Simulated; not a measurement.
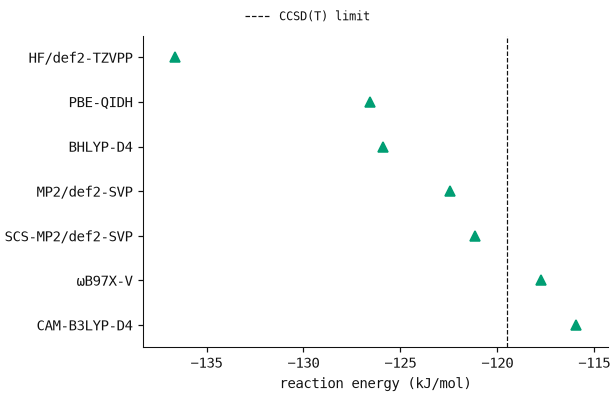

Electronic reaction energy of C₂H₇FGaN (C[NH][GaH][CH2]F) + H₂S (S) → CH₆GaNS (C[NH][GaH][SH]) + CH₃F (CF) (SMILES in brackets) at several levels (functionals in def2-TZVPP unless a basis is named), isolated molecules at PBE0-D4 triple-zeta geometries, minima by their frequencies, no zero-point or thermal terms. The line is frozen-core CCSD(T) at the basis limit (MP2 extrapolated from triple and quadruple zeta, plus CCSD(T) less MP2 in a smaller set). PBE-QIDH holds a correlation term that converges slowly with the basis, so part of the distance to the limit is basis error. No dispersion term is added to PBE-QIDH. The distance of MP2/def2-SVP and SCS-MP2/def2-SVP to the limit includes basis error.

Question: What do zero-point energy and temperature add?

Answer: Zero-point change 10.8 kJ/mol; at 298.15 K and 1 bar the CCSD(T) limit plus thermal terms gives an enthalpy of reaction of −110.1 and a free energy of −109.9 kJ/mol (harmonic PBE0-D4 modes, ideal gas).

Question: What range do the values span, the line included?

Answer: From −136.6 kJ/mol (HF/def2-TZVPP) to −116.0 kJ/mol (CAM-B3LYP-D4).

Caveats: no scalar relativity up to krypton; outer-core shells are correlated without core-valence functions, which makes the correlated values less sure; one conformer of each flexible molecule.
